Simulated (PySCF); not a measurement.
**C₄H₉FOSi: density, localisation and related maps**

| atom | x (Å) | y (Å) | z (Å) |
| --- | --- | --- | --- |
| C | -2.1880 | -0.5830 | -1.1428 |
| C | -1.3191 | -0.3408 | -0.1716 |
| C | -1.6472 | -0.3969 | 1.2856 |
| O | -0.0388 | -0.0171 | -0.4925 |
| Si | 1.2873 | 0.3383 | 0.3660 |
| C | 2.5486 | 0.6384 | -1.0327 |
| F | 3.7770 | 0.9625 | -0.4900 |
| H | -3.2073 | -0.8399 | -0.9277 |
| H | -1.8979 | -0.5289 | -2.1762 |
| H | -1.4520 | 0.5709 | 1.7441 |
| H | -1.0134 | -1.1327 | 1.7774 |
| H | -2.6888 | -0.6622 | 1.4343 |
| H | 1.1231 | 1.5495 | 1.1737 |
| H | 1.7211 | -0.7763 | 1.2120 |
| H | 2.7139 | -0.2442 | -1.6553 |
| H | 2.2738 | 1.4713 | -1.6842 |

Geometry: GFN2-xTB.

Computed with PBE0/pcSseg-1, SCF density, gas phase, non-relativistic (PySCF).

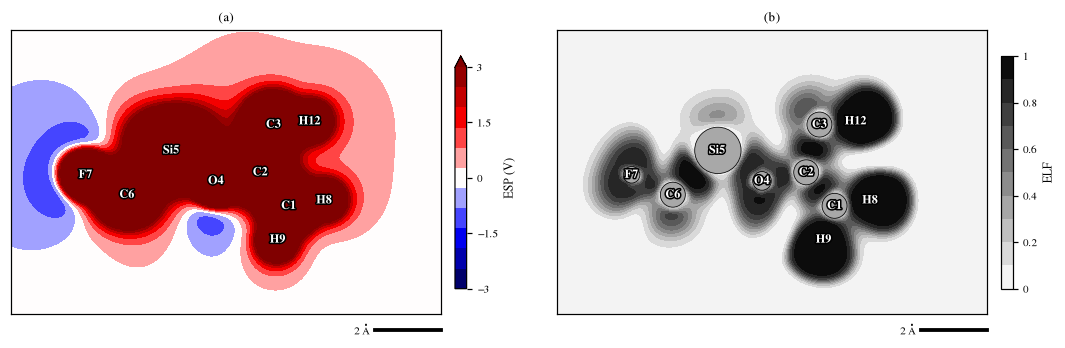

Figure 1. (a) electrostatic potential; (b) ELF on the plane of atoms Si5, C6 and F7. Grey discs cover the atomic cores in the ELF map.

What do the fields say about this system?

Answer.
- Atoms in the plane: C, O, Si, F and H.
- C–C (1.33 Å): the ELF peaks at about 0.95 between the atoms (a short, multiple covalent bond).
- C–O (1.36 Å): the ELF peaks at about 0.90 between the atoms, as expected for a shared but strongly polarised pair.
- C–F (1.38 Å): the ELF peaks at about 0.85 between the atoms: a polar covalent bond.
- Si–O (1.62 Å): the ELF peaks at about 0.85 between the atoms: a polar covalent bond.
- C–Si (1.91 Å): the ELF peaks at about 1 between the atoms: a covalent bond.
- The ELF also peaks beside O4 and F7, away from the bonds: lone-pair regions.
- In this plane, outside the dense part of the molecule, the potential is most negative (−1.3 V) near F7.

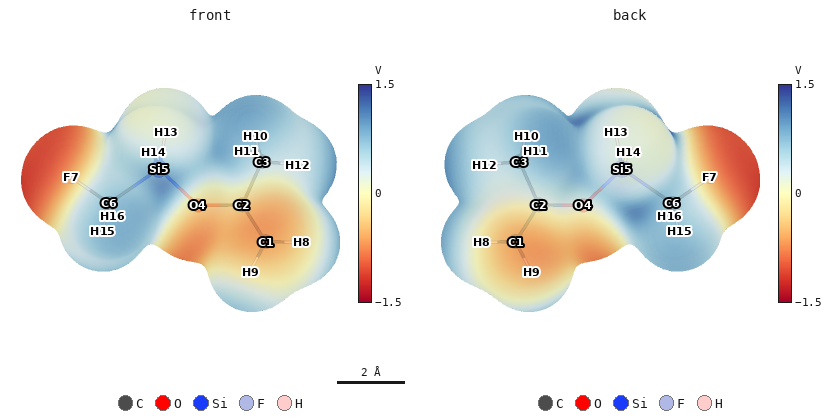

Figure 2. The molecular electrostatic potential painted on the density surface at 0.002 e/bohr³, seen from the front and from behind; red is negative and blue positive.

Describe the electrostatic potential map.

Answer. The most negative region (about −1.1 V) lies over F7, the most positive (about +1.2 V) over Si5.

Cost: the PBE0/pcSseg-1 NMR shielding run behind this (16 atoms in its input) needed 51 s of wall time on one thread of Arm Neoverse N1, with a peak memory of 0.76 GiB. The host was shared, so the time is rough.
